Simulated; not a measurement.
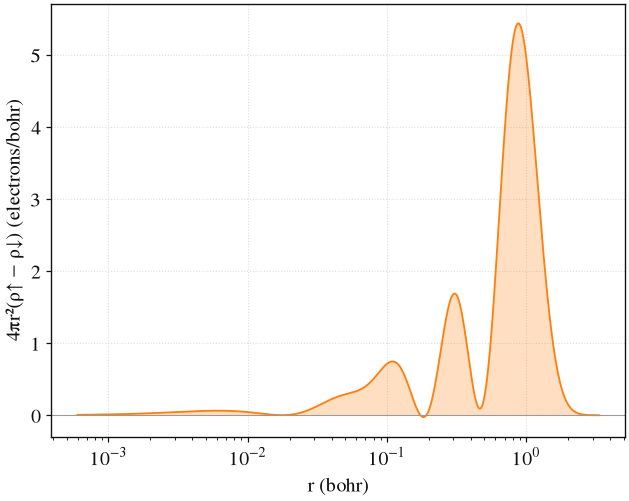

Po¹⁰⁺ (Z = 84, 74 electrons) in the configuration [Kr] 4d10 4f14 5s1 5p6 5d7 (high spin). Level of theory: scalar-relativistic Kohn-Sham, PBEsol, spin-polarised, spherical densities, finite nucleus. Computed with the in-house radial solver.

The plot shows the radial spin density.

Question: What does the plot show?

Answer: The curve integrates to 4 unpaired electrons, held by 5s (+1) and 5d (+3). Its largest value, 5.44 electrons/bohr, lies near r = 0.88 bohr. Regions of the opposite sign are negligible.

Time and hardware: the run behind this took 0.28 s of wall time on one thread (processor not recorded).
